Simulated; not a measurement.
# Electronic density of states of free surface of ionic liquid BMIM+ Cl- with water at 400 K

Free surface of ionic liquid BMIM+ Cl- with water at 400 K. The cell, 119 atoms, is a snapshot of molecular dynamics with a classical force field. Computed with PBE (a plane-wave cutoff of 420 eV and the Γ point alone). The curves show what each element contributes.

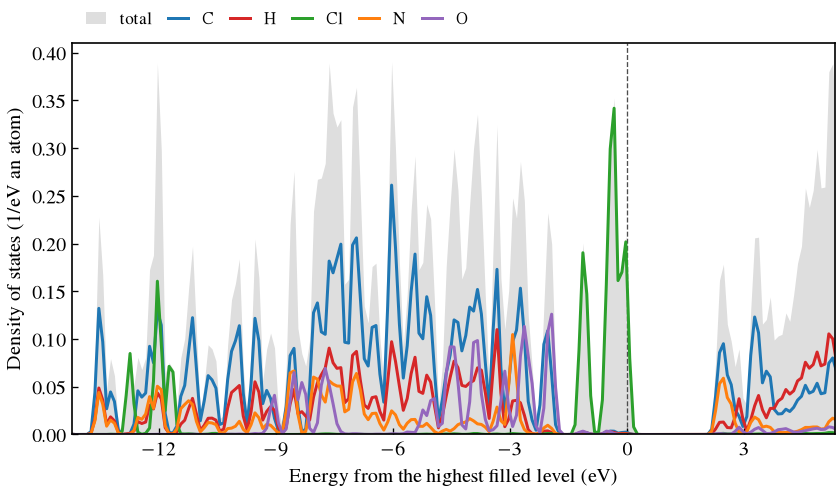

Filled and empty levels are 2.3 eV apart. Only the Γ point was run; other k-points may narrow this a little. The uppermost 1.5 eV of filled states are almost all Cl p. In the first eV above the gap, C p has the largest share (about 50 %). The coloured curves come from projections on atomic orbitals, which miss part of the empty states. Gaps from PBE are as a rule too small. This cell is one sample of the disorder; single levels at the edges of the gap, and with them its width, differ from sample to sample.

Cost of the run (SCF and DOS, PBE+D3(BJ), H70C32N8Cl4O5, 119 atoms, k-mesh 1×1×1, cutoff 420 eV): 20 s of wall time on 4 threads of Arm Neoverse V2, shared host.
